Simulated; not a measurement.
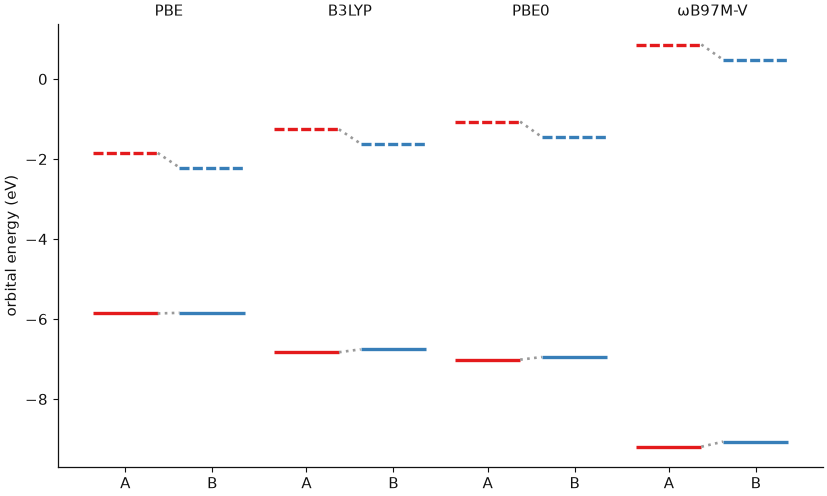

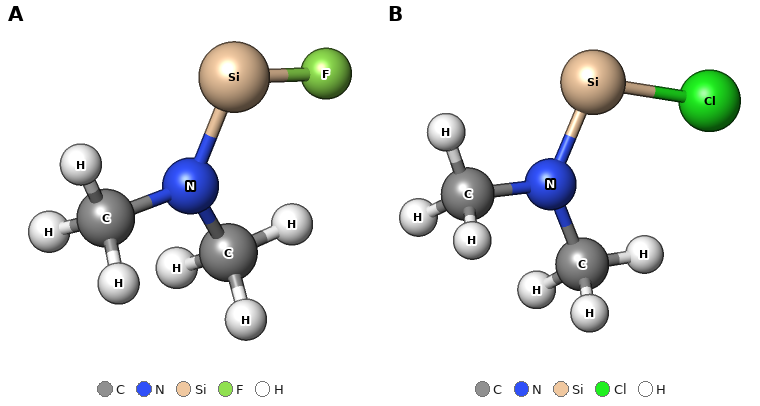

One change: A, C₂H₆FNSi (SMILES CN(C)[Si]F), becomes B, C₂H₆ClNSi (SMILES CN(C)[Si]Cl). F on Si is replaced by Cl. HOMO (solid) and LUMO (dashed) computed in def2-TZVPP at PBE0-D4/def2-TZVP geometries, both minima by their frequencies, gas phase. Empty levels above zero depend strongly on the basis.

Q: What does the change do to HOMO and LUMO?

A: PBE: the HOMO rises by 0.02 eV, the LUMO falls by 0.36 eV, and the separation goes from 4.01 to 3.63 eV. B3LYP: the HOMO rises by 0.07 eV, the LUMO falls by 0.36 eV, and the separation goes from 5.57 to 5.14 eV. PBE0: the HOMO rises by 0.07 eV, the LUMO falls by 0.38 eV, and the separation goes from 5.95 to 5.50 eV. ωB97M-V: the HOMO rises by 0.13 eV, the LUMO falls by 0.38 eV, and the separation goes from 10.05 to 9.55 eV.

Q: Do the functionals agree on the effect?

A: They agree on the direction for both levels; the HOMO shift lies between 0.02 and 0.13 eV and the LUMO shift between −0.38 and −0.36 eV, while the separations themselves differ by up to 6.0 eV between functionals.

Note: one conformer of each flexible molecule.
